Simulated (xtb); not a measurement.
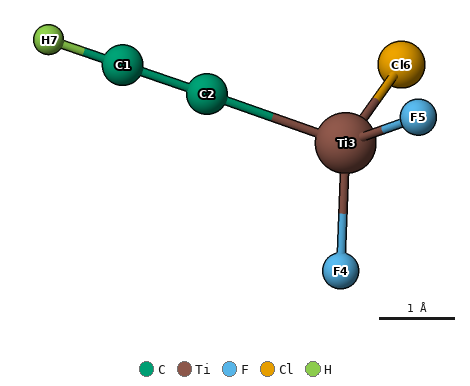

**Figure 1.** The structure as given in the input (ball-and-stick view, seen at a tilt; atoms are numbered from 1 in the order of the input). Sticks mark near contacts.

## Geometry relaxation of C$_{2}$HClF$_{2}$Ti (part 1 of 3)

- system: C$_{2}$HClF$_{2}$Ti, SMILES C#[C][Ti]([F])([F])[Cl]
- method: GFN2-xTB (xtb 6.7.1 later snapshot)

The geometry comes from this level: PBE0-D4/def2-TZVP.

Input (mol.xyz):
```
7
start
C      1.27690    -1.60100     0.54770
C      0.54690    -0.69270     0.20710
Ti    -0.65450     0.79440    -0.38240
F     -2.09740     0.10030    -1.05270
F      0.18110     1.73110    -1.58150
Cl    -1.11050     1.99920     1.36800
H      1.91870    -2.39940     0.84810
```

File .CHRG:
```
0
```

File .UHF:
```
0
```

Run on 1 thread of Arm Neoverse N1, 24 GiB of memory available, shared host.

Run as:
```bash
xtb mol.xyz --gfn 2 --opt vtight -P 1 | tee mol.out
```

Log:
```
* xtb version 6.7.1
   ID    Z sym.   atoms
    1    6 C      1, 2
    2   22 Ti     3
    3    9 F      4, 5
    4   17 Cl     6
    5    1 H      7

           -------------------------------------------------
          |                Calculation Setup                |
           -------------------------------------------------

          program call               : xtb mol.xyz --gfn 2 --opt vtight -P 1
          coordinate file            : mol.xyz
          omp threads                :                     1

           -------------------------------------------------
          |                 G F N 2 - x T B                 |
           -------------------------------------------------

      * Hamiltonian:
        H0-scaling (s, p, d)           1.850000    2.230000    2.230000
        zeta-weighting                 0.500000
      * Dispersion:
        s8                             2.700000
        a1                             0.520000
        a2                             5.000000
        s9                             5.000000
      * Repulsion:
        kExp                           1.500000    1.000000
        rExp                           1.000000
      * Coulomb:
        alpha                          2.000000
        third order                    shell-resolved
        anisotropic                    true
        a3                             3.000000
        a5                             4.000000
        cn-shift                       1.200000
        cn-exp                         4.000000
        max-rad                        5.000000

          ...................................................
          :                      SETUP                      :
          :.................................................:
          :  # basis functions                  37          :
          :  # atomic orbitals                  35          :
          :  # shells                           15          :
          :  # electrons                        34          :
          :  max. iterations                   250          :
          :  Hamiltonian                  GFN2-xTB          :
          :  restarted?                      false          :
          :  GBSA solvation                  false          :
          :  PC potential                    false          :
          :  electronic temp.          300.0000000     K    :
          :  accuracy                    1.0000000          :
          :  -> integral cutoff          0.2500000E+02      :
          :  -> integral neglect         0.1000000E-07      :
          :  -> SCF convergence          0.1000000E-05 Eh   :
          :  -> wf. convergence          0.1000000E-03 e    :
          :  Broyden damping             0.4000000          :
          :  net charge                          0          :
          :  unpaired electrons                  0          :
          ...................................................

 iter      E             dE          RMSdq      gap      omega  full diag
   1    -20.7175993 -0.207176E+02  0.106E+01    2.45       0.0  T
   2    -20.7488898 -0.312906E-01  0.495E+00    3.39       1.0  T
   3    -20.7400150  0.887480E-02  0.287E+00    2.90       1.0  T
   4    -20.7290703  0.109448E-01  0.197E+00    2.93       1.0  T
   5    -20.7544820 -0.254118E-01  0.441E-01    2.96       1.0  T
   6    -20.7553594 -0.877342E-03  0.135E-01    2.97       1.0  T
   7    -20.7553617 -0.231664E-05  0.323E-02    2.98       1.2  T
   8    -20.7553624 -0.698928E-06  0.153E-02    2.98       2.5  T
   9    -20.7553627 -0.278497E-06  0.837E-03    2.98       4.5  T
  10    -20.7553628 -0.790006E-07  0.897E-03    2.98       4.2  T
  11    -20.7553628 -0.681769E-07  0.127E-03    2.98      29.8  T
  12    -20.7553628 -0.349587E-08  0.987E-04    2.98      38.3  T
  13    -20.7553628 -0.498463E-09  0.234E-04    2.98     161.4  T

   *** convergence criteria satisfied after 13 iterations ***

         #    Occupation            Energy/Eh            Energy/eV
      -------------------------------------------------------------
         1        2.0000           -1.0877035             -29.5979
       ...           ...                  ...                  ...
        11        2.0000           -0.5178369             -14.0911
        12        2.0000           -0.4856575             -13.2154
        13        2.0000           -0.4588032             -12.4847
        14        2.0000           -0.4583225             -12.4716
        15        2.0000           -0.4495864             -12.2339
        16        2.0000           -0.4477221             -12.1831
        17        2.0000           -0.4423807             -12.0378 (HOMO)
        18                         -0.3328495              -9.0573 (LUMO)
        19                         -0.3310483              -9.0083
        20                         -0.2995297              -8.1506
        21                         -0.2819357              -7.6719
        22                         -0.2804533              -7.6315
       ...                                ...                  ...
        35                          1.1691528              31.8143
      -------------------------------------------------------------
                  HL-Gap            0.1095312 Eh            2.9805 eV
             Fermi-level           -0.3876151 Eh          -10.5475 eV

 SCC (total)                   0 d,  0 h,  0 min,  0.009 sec
 SCC setup                      ...        0 min,  0.000 sec (  0.969%)
 Dispersion                     ...        0 min,  0.000 sec (  0.388%)
 classical contributions        ...        0 min,  0.000 sec (  0.079%)
 integral evaluation            ...        0 min,  0.001 sec ( 12.749%)
 iterations                     ...        0 min,  0.006 sec ( 60.940%)
 molecular gradient             ...        0 min,  0.002 sec ( 23.715%)
 printout                       ...        0 min,  0.000 sec (  0.985%)

         :::::::::::::::::::::::::::::::::::::::::::::::::::::
         ::                     SUMMARY                     ::
         :::::::::::::::::::::::::::::::::::::::::::::::::::::
         :: total energy             -20.593977188200 Eh    ::
         :: gradient norm              0.021155407458 Eh/a0 ::
         :: HOMO-LUMO gap              2.980495187072 eV    ::
         ::.................................................::
         :: SCC energy               -20.755357936442 Eh    ::
         :: -> isotropic ES            0.066562563548 Eh    ::
         :: -> anisotropic ES         -0.004501409046 Eh    ::
         :: -> anisotropic XC          0.008243347952 Eh    ::
         :: -> dispersion             -0.004229640963 Eh    ::
         :: repulsion energy           0.161380748241 Eh    ::
         :: add. restraining           0.000000000000 Eh    ::
         :: total charge              -0.000000000000 e     ::
         :::::::::::::::::::::::::::::::::::::::::::::::::::::

      -----------------------------------------------------------
     |                   =====================                   |
     |                        A N C O P T                        |
     |                   =====================                   |
     |               Approximate Normal Coordinate               |
     |                Rational Function Optimizer                |
      -----------------------------------------------------------

          ...................................................
          :                      SETUP                      :
          :.................................................:
          :   optimization level         verytight          :
          :   max. optcycles                   200          :
          :   ANC micro-cycles                  20          :
          :   degrees of freedom                15          :
          :.................................................:
          :   RF solver                   davidson          :
          :   write xtbopt.log                true          :
          :   linear?                        false          :
          :   energy convergence         0.1000000E-06 Eh   :
          :   grad. convergence          0.2000000E-03 Eh/α :
          :   maximum RF displ.          1.0000000          :
          :   Hlow (freq-cutoff)         0.1000000E-01      :
          :   Hmax (freq-cutoff)         5.0000000          :
          :   S6 in model hess.         20.0000000          :
          ...................................................

generating ANC from exact Hessian ...
Using Lindh-Hessian (1995)
 Shifting diagonal of input Hessian by    1.0087505704051761E-002
 Lowest  eigenvalues of input Hessian
    0.010000    0.010068    0.000000    0.000000    0.000000    0.000000
    0.000000    0.000000    0.012500    0.020282    0.023650    0.032753
    0.052396    0.063923    0.152138    0.261353    0.516547    0.667796
 Highest eigenvalues
    0.261353    0.516547    0.667796    0.919438    1.199541    2.258591

........................................................................
.............................. CYCLE    1 ..............................
........................................................................

 iter      E             dE          RMSdq      gap      omega  full diag
   1    -20.7553628 -0.207554E+02  0.107E-04    2.98       0.0  T
   2    -20.7553628 -0.449063E-11  0.734E-05    2.98     515.1  T
   3    -20.7553628 -0.100897E-11  0.682E-05    2.98     553.9  T
     SCC iter.                  ...        0 min,  0.001 sec
     gradient                   ...        0 min,  0.002 sec
 * total energy  :   -20.5939772 Eh     change       -0.2630429E-10 Eh
   gradient norm :     0.0211554 Eh/α   predicted     0.0000000E+00 (-100.00%)
   displ. norm   :     0.1918514 α      lambda       -0.2458064E-02
   maximum displ.:     0.1264579 α      in ANC's #5, #8, #9, ...

........................................................................
.............................. CYCLE    2 ..............................
........................................................................

 iter      E             dE          RMSdq      gap      omega  full diag
   1    -20.7661532 -0.207662E+02  0.767E-01    3.04       0.0  T
   2    -20.7661964 -0.432587E-04  0.478E-01    3.07       1.0  T
   3    -20.7659634  0.233073E-03  0.192E-01    3.07       1.0  T
   4    -20.7661061 -0.142731E-03  0.131E-01    3.07       1.0  T
   5    -20.7662254 -0.119315E-03  0.376E-02    3.07       1.0  T
   6    -20.7662263 -0.928966E-06  0.252E-02    3.07       1.5  T
   7    -20.7662274 -0.109668E-05  0.149E-02    3.07       2.5  T
   8    -20.7662281 -0.627566E-06  0.648E-03    3.07       5.8  T
   9    -20.7662281 -0.604198E-07  0.110E-03    3.07      34.4  T
  10    -20.7662281 -0.511214E-09  0.423E-04    3.07      89.4  T
  11    -20.7662281 -0.175532E-09  0.266E-04    3.07     142.0  T
     SCC iter.                  ...        0 min,  0.004 sec
     gradient                   ...        0 min,  0.002 sec
 * total energy  :   -20.5952978 Eh     change       -0.1320565E-02 Eh
   gradient norm :     0.0147940 Eh/α   predicted    -0.1274270E-02 (  -3.51%)
   displ. norm   :     0.0535629 α      lambda       -0.3576590E-03
   maximum displ.:     0.0433592 α      in ANC's #8, #3, #13, ...

........................................................................
.............................. CYCLE    3 ..............................
........................................................................

 iter      E             dE          RMSdq      gap      omega  full diag
   1    -20.7674064 -0.207674E+02  0.245E-01    3.05       0.0  T
   2    -20.7674075 -0.111722E-05  0.125E-01    3.05       1.0  T
   3    -20.7673934  0.141400E-04  0.557E-02    3.05       1.0  T
   4    -20.7674066 -0.132327E-04  0.298E-02    3.05       1.3  T
   5    -20.7674098 -0.318297E-05  0.930E-03    3.05       4.1  T
   6    -20.7674099 -0.949861E-07  0.493E-03    3.05       7.7  T
   7    -20.7674099 -0.461746E-07  0.316E-03    3.05      12.0  T
   8    -20.7674100 -0.288239E-07  0.105E-03    3.05      36.1  T
   9    -20.7674100 -0.175102E-08  0.299E-04    3.05     126.2  T
  10    -20.7674100 -0.687770E-10  0.107E-04    3.05     353.9  T
     SCC iter.                  ...        0 min,  0.004 sec
     gradient                   ...        0 min,  0.002 sec
 * total energy  :   -20.5955838 Eh     change       -0.2860946E-03 Eh
   gradient norm :     0.0096075 Eh/α   predicted    -0.1793415E-03 ( -37.31%)
   displ. norm   :     0.1661518 α      lambda       -0.6131831E-03
   maximum displ.:     0.1197900 α      in ANC's #1, #8, #7, ...

........................................................................
.............................. CYCLE    4 ..............................
........................................................................
```

Run time: the xtb run behind this (7 atoms in its input) took 0.11 s of wall time on one thread of Arm Neoverse N1. The machine was shared, so the time is rough.
